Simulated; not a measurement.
# Where in k electrons pass: Σ3(111) grain boundary in bcc Mo

Electrons pass Σ3(111) grain boundary in bcc Mo along the stacking direction (PBE). Each point is one wave vector in the plane, which is kept on the way through; one spin is counted, at the Fermi level. The mesh has 16 × 16 points.

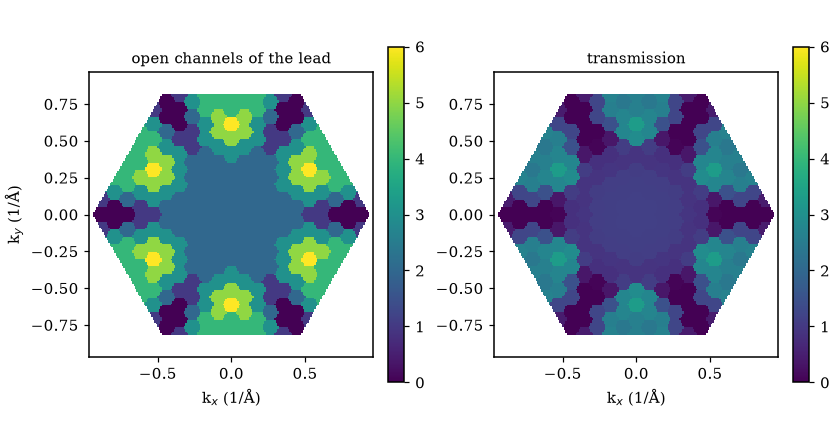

Averaged over the zone the lead offers 2.68 channels a cell and 1.3 pass, 50 %. Over 9 % of the zone the lead has no channel at this energy, so nothing can pass there.

Unless a measurement is named, the values are calculated.

The run (SCF and transmission, PBE, Mo, 47 atoms, k-mesh 7×7×1, cutoff 420 eV) took 8.4 min on 8 threads of Intel Xeon at 2.50GHz (Skylake/Cascade Lake), shared host.
